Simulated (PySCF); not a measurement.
## Electronic structure of C₂H₇BrSi (SiHMe2Br) in real space

```yaml
atoms:
  - { symbol: Si, position_ang: [-0.2576, -0.4820, 0.3981] }
  - { symbol: H, position_ang: [-0.3711, -0.7008, 1.8703] }
  - { symbol: C, position_ang: [1.5333, -0.4732, -0.1356] }
  - { symbol: H, position_ang: [2.0373, -1.4010, 0.1733] }
  - { symbol: H, position_ang: [2.0627, 0.3804, 0.3174] }
  - { symbol: H, position_ang: [1.6081, -0.3883, -1.2305] }
  - { symbol: C, position_ang: [-1.1725, 1.0642, -0.1160] }
  - { symbol: H, position_ang: [-2.2233, 1.0207, 0.2064] }
  - { symbol: H, position_ang: [-1.1530, 1.1778, -1.2105] }
  - { symbol: H, position_ang: [-0.7066, 1.9550, 0.3351] }
  - { symbol: Br, position_ang: [-1.2592, -2.2381, -0.5771] }
```

Geometry: PBE0-D3(BJ)/def2-SVP.

Computed with PySCF, B3LYP/def2-SVPD, SCF density, gas phase.

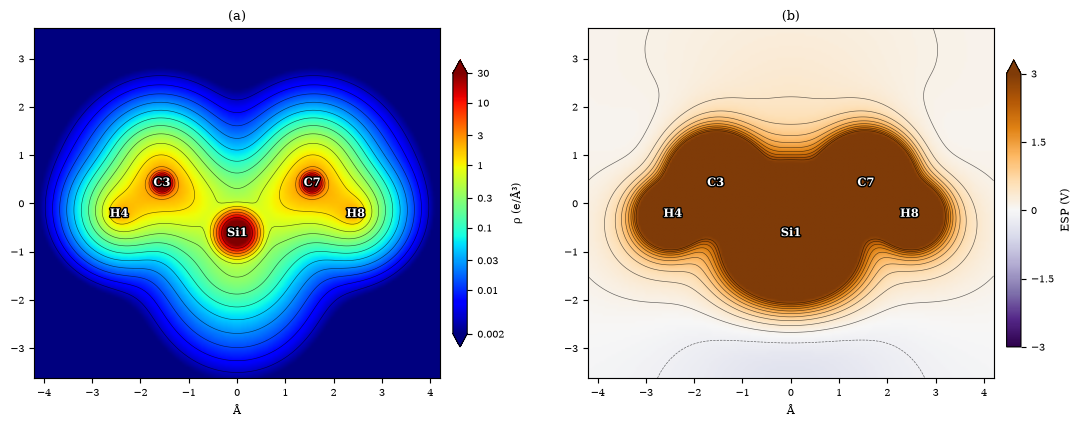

Figure 1. (a) electron density; (b) molecular electrostatic potential on the plane of atoms Si1, C7 and H8.

Q: What do the fields say about this system?

A:
- The plane passes through Si, C and H nuclei.
- C–Si (1.87 Å): ρ is about 0.98 e/Å³ halfway.
- C–H (1.10 Å): the density is about 1.9 e/Å³ at the midpoint.
- In this plane, outside the dense part of the molecule, the potential is most negative (−0.4 V) near Br11, which lies off the plane.

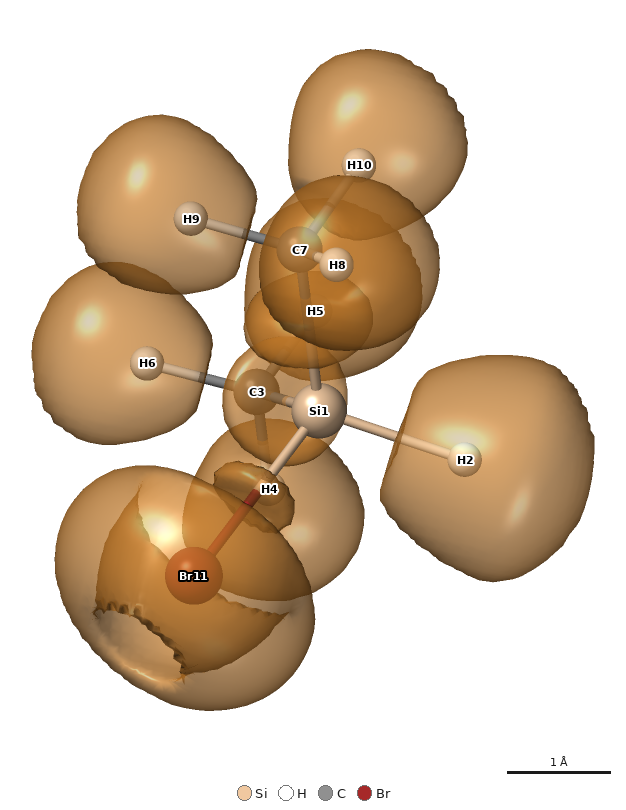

Figure 2. Isosurface of the ELF at 0.8 (orange), seen at an oblique angle. Core shells and regions of very low density are left out.

Q: Where are the electrons localised?

A: At this value the surface marks out one region between bonded Br–Si atoms (shared pairs), two regions between bonded C–Si atoms (shared pairs), seven regions around hydrogen nuclei and one ring or bowl of non-bonding electrons around Br. Along the contacts the grid gives the following. C–Si (1.87 Å): the ELF peaks at about 0.95 between the atoms (a shared electron pair). Si–Br (2.24 Å): the ELF peaks at about 0.85 between the atoms, as expected for a shared but strongly polarised pair.

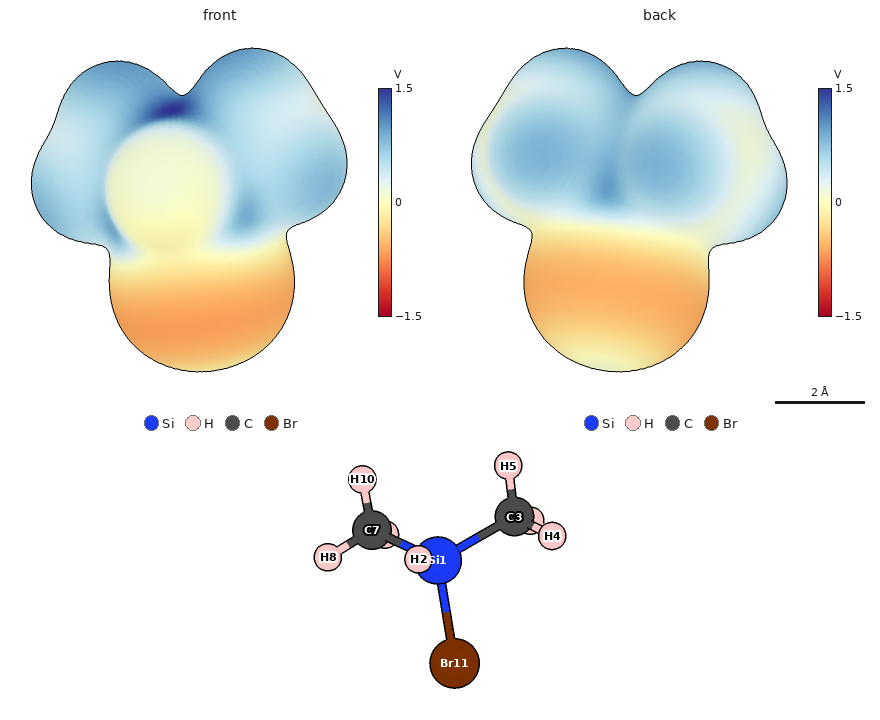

Figure 3. The electrostatic potential painted on the density surface at 0.002 e/bohr³, seen from the front and from behind; the colour scale runs from red (negative) to blue (positive). The bare structure is drawn below in the same view.

Q: Describe the electrostatic potential map.

A: The most negative region (about −0.7 V) lies over Br11, the most positive (about +1.4 V) over Si1.

Q: What dipole moment does the calculation give?

A: Its dipole moment is 2.29 D.

Time and hardware: the TDDFT B3LYP/def2-SVPD run behind this (11 atoms in its input) took 46 s on one thread of Arm Neoverse V2, with a peak memory of 0.8 GiB. The host was shared with other jobs.
